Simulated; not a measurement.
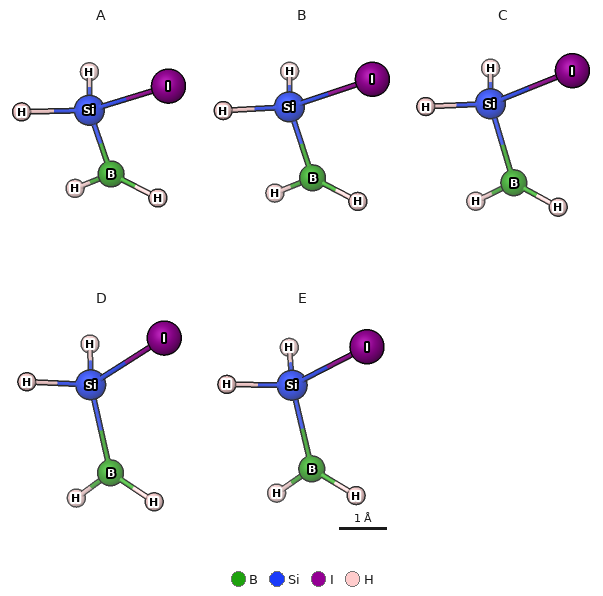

5 geometries from one relaxation of BSiH₄I, in shuffled order. Style: ball-and-stick. Shown at a tilt.

Computed with RKS PBE-D4/def2-SVP. (force threshold 0.03 eV/Å; at most 250 steps)

Question: Put them in the order of the run, from the start to the converged end.

Answer: A, B, C, E, D. They are steps 0, 1, 2, 3, 6, at +134.2 kcal/mol, +53.6 kcal/mol, +14.9 kcal/mol, +3.94 kcal/mol relative to the last. The I atom moves most after the best rigid fit: 0.71 Å. By element the largest moves are I 0.71 Å, H 0.62 Å, B 0.38 Å, Si 0.21 Å. Near-neighbour distances that change, for instance: B–I 2.859 → 3.785 Å, H–Si 1.970 → 2.792 Å, B–Si 1.473 → 2.013 Å, I–Si 2.327 → 2.478 Å. Bond angles that change, for instance: B–Si–I 94.9° → 114.5°, Si–B–H 98.7° → 117.4°, H–B–H 136.6° → 118.8°. Over 6 geometry steps the energy falls by 134.2 kcal/mol. Largest force component: 20 eV/Å at the start, 0.029 eV/Å at the end.

Time and hardware: the run behind this (7 atoms in its input) took 9.5 s of wall time on 2 threads of Arm Neoverse V2. Command: `dft run in.yaml --threads 2 --pin off --events-out ev --progress --plain --max-ram 4352MiB`. The host was shared with other jobs. The program was a development build.
